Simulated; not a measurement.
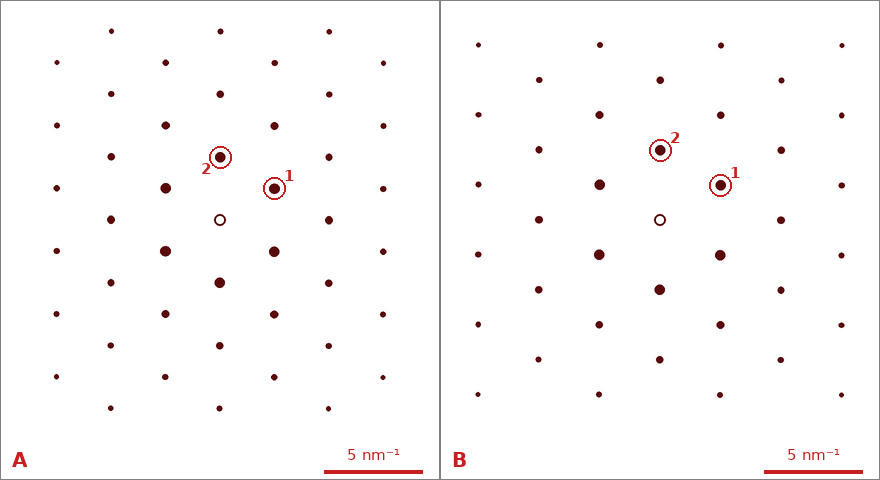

Kinematic electron diffraction patterns (120 kV, B = 0.5 Å², same scale) along [111] of the run's own cell, for the start and the end of one relaxation of Cs2Si with DFT PBE, scalar-relativistic, plane waves, PAW. k mesh 12×12×12. The start is a generated model structure, and the relaxation ends in the nearest stationary point of its symmetry, not necessarily the ground state. Spot 1 is -1 0 1 and spot 2 is 0 -1 1 in both.

Start structure:

```
CELL_PARAMETERS angstrom
2.79160 1.61173 7.37846
-2.79160 1.61173 7.37846
0.00000 -3.22347 7.37846
ATOMIC_POSITIONS crystal
Cs 0.74587 0.74587 0.74587
Cs 0.25413 0.25413 0.25413
Si 0.00000 0.00000 0.00000
```

Which pattern belongs to the start structure, and which to the relaxed one?

B is the start: its cell gives d(1) = 2.792 Å, d(2) = 2.792 Å and an angle of 60.0°. A is the relaxed structure, with d(1) = 3.105 Å (+11.2 %), d(2) = 3.105 Å (+11.2 %) and 60.0°.

What did the relaxation do to the structure and the energy?

The volume changed by -14.4 % to 56.87 Å³ an atom; with the mean shift removed, the atoms moved by up to 0.07 Å relative to the cell; the space group stayed R-3m (No. 166); the free energy fell by 69 meV an atom. Relaxed cell: a = 6.241 Å, b = 6.241 Å, c = 6.241 Å, α = 59.68°, β = 59.68°, γ = 59.68°.

The PBE cell relaxation behind this (3 atoms in its input) took 9 min of wall time on one thread of Arm Neoverse V1, with a peak memory of 0.8 GiB. Launch command: `dft run input.yaml --threads 1 --pin off --max-ram 2560MiB --backend cpu --events-out ev --progress --plain --runs-dir out`. The host was shared, so the time is rough. The program was a development build.
